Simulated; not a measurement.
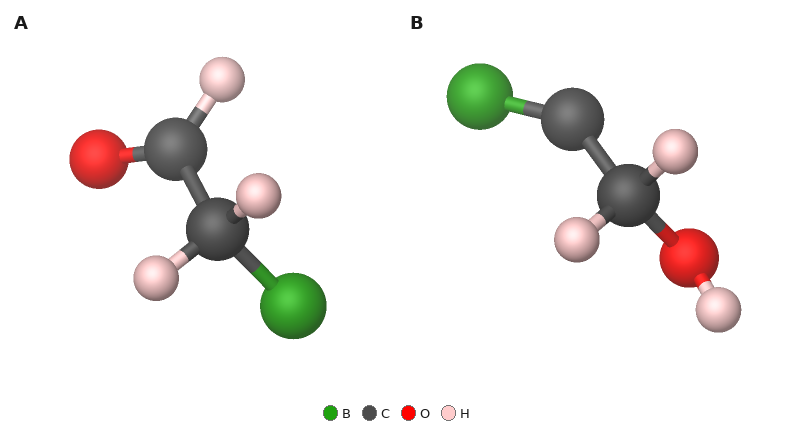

2 stationary structures of one formula. Geometries: PBE0-D4/def2-TZVP. Electronic energies: PBE0-D4/def2-TZVPP, without zero-point energy. No frequency run is at hand to confirm each as a minimum. Each is one conformer, not always the lowest.

Which structure is the most stable?

A is lowest (C1); B lies 73.7 kcal/mol above it (C1).

Time and hardware: of two timed runs behind this (PBE0-D4/def2-TZVPP), the shorter took 2.5 s of wall time and the longer 3.3 s, on 2 threads of Arm Neoverse V1. Shared hosts; development build.
